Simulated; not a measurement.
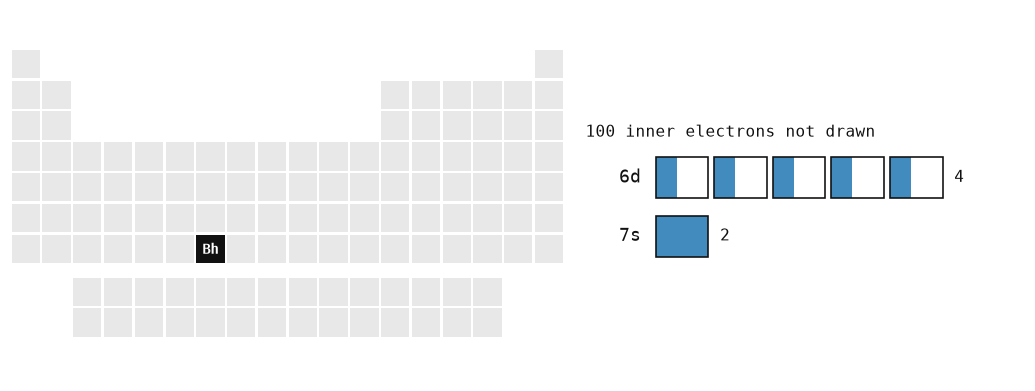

**Figure 1.** Left, the place of bohrium in the periodic table; right, the outer shells as the input fills them: a box for each of the 2l + 1 orbitals, shaded by the share of the shell that is filled, with the electron count at the right.

# Atomic calculation for Bh⁺

System: Bh⁺, configuration [Rn] 5f14 6d4 7s2.
Method: Dirac Kohn-Sham, PBE, spin-unpolarised, spherical densities, point nucleus (a radial solver).

The input:
```
Z 107
configuration [Rn] 5f14 6d4 7s2
relativity Dirac
functional pbe,pbe
spin unpolarised
j_filling average
nucleus point
c 137.035999084
history 1
mixing 0.2
max_iterations 87
```

Energies in input and log are in hartree, lengths in bohr.

Launched within a batch (the task file carries these settings):
```bash
python <driver script> task.json out
```

Log:
```
1s1/2   1   2.0000       -6253.84934498
2s1/2   1   2.0000       -1243.16043644
2p1/2   1   2.0000       -1202.68851365
2p3/2   1   4.0000        -893.23976368
3s1/2   1   2.0000        -328.58752628
3p1/2   1   2.0000        -310.55764996
3p3/2   1   4.0000        -236.48516044
3d3/2   1   4.0000        -210.43398710
3d5/2   1   6.0000        -197.12557323
4s1/2   1   2.0000         -91.39933998
4p1/2   1   2.0000         -83.00735272
4p3/2   1   4.0000         -62.29949792
4d3/2   1   4.0000         -49.81146625
4d5/2   1   6.0000         -46.32681243
4f5/2   1   6.0000         -29.89283876
4f7/2   1   8.0000         -28.88844628
5s1/2   1   2.0000         -22.66604495
5p1/2   1   2.0000         -19.08534985
5p3/2   1   4.0000         -13.39586209
5d3/2   1   4.0000          -8.34524441
5d5/2   1   6.0000          -7.52523589
5f5/2   1   6.0000          -1.74157038
5f7/2   1   8.0000          -1.59152134
6s1/2   1   2.0000          -3.93315873
6p1/2   1   2.0000          -2.76206663
6p3/2   1   4.0000          -1.73603735
6d3/2   1   1.6000          -0.51844146
6d5/2   1   2.4000          -0.45029350
7s1/2   1   2.0000          -0.55261947
Etot -41884.97588260596
Ekin 57886.31101495849
Encl -114243.39262666978
Eh 15114.198810355518
Exc -642.0930812501869
err 3.223201160791018e-08
it 87
```

Outcome:

- outcome: not converged
- total energy: −41884.9759 hartree
- kinetic energy: 57886.3110 hartree
- electron–nucleus energy: −114243.3926 hartree
- Hartree energy: 15114.1988 hartree
- exchange–correlation energy: −642.093081 hartree
- SCF iterations: 87
- hardware: 1 thread of Arm Neoverse V1, 23 GiB of memory available, shared host
- wall time: 0.98 s

What went wrong:

A numerical setting was moved from its usual value: mixing history nhist = 1, mixing factor beta = 0.2. The run did not meet its convergence test in 87 iterations, so its last values are not results.
